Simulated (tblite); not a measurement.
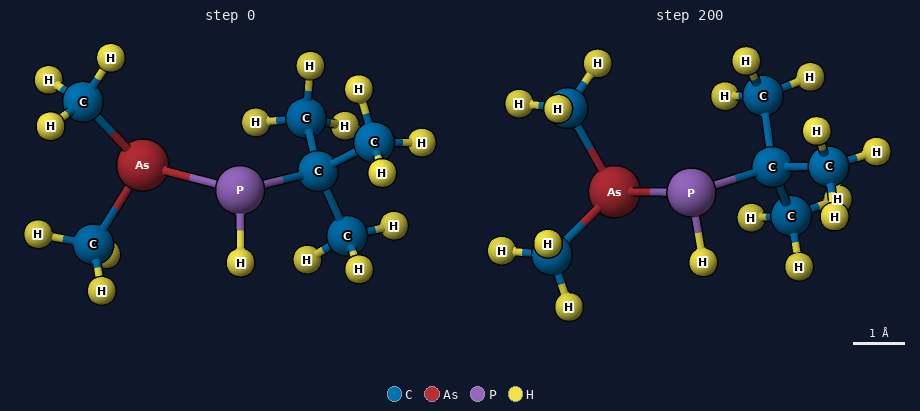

The structure of C6H16AsP before (left) and after (right) a relaxation, at one scale.

Style: ball-and-stick. Shown at a tilt.

These are results of tblite, GFN2-xTB geometry optimisation, gas phase, not measurements. 

What changed between the two?

Over 200 geometry steps the energy falls by 43.8 kcal/mol. The atom that moves furthest after the best rigid fit is an H atom (2.12 Å). By element the largest moves are H 2.12 Å, C 1.15 Å, As 0.88 Å, P 0.19 Å. Among the contacts that change: H–P 1.456 → 1.403 Å, C–H 1.130 → 1.089 Å, C–P 1.861 → 1.897 Å, C–H 1.111 → 1.090 Å. Among the angles between lasting bonds that change: C–As–P 114.4° → 93.7°, C–As–P 113.9° → 95.6°, C–As–C 111.8° → 95.9°. Among other motions, groups turn about C–C by about 30°, C–P by about 30°.
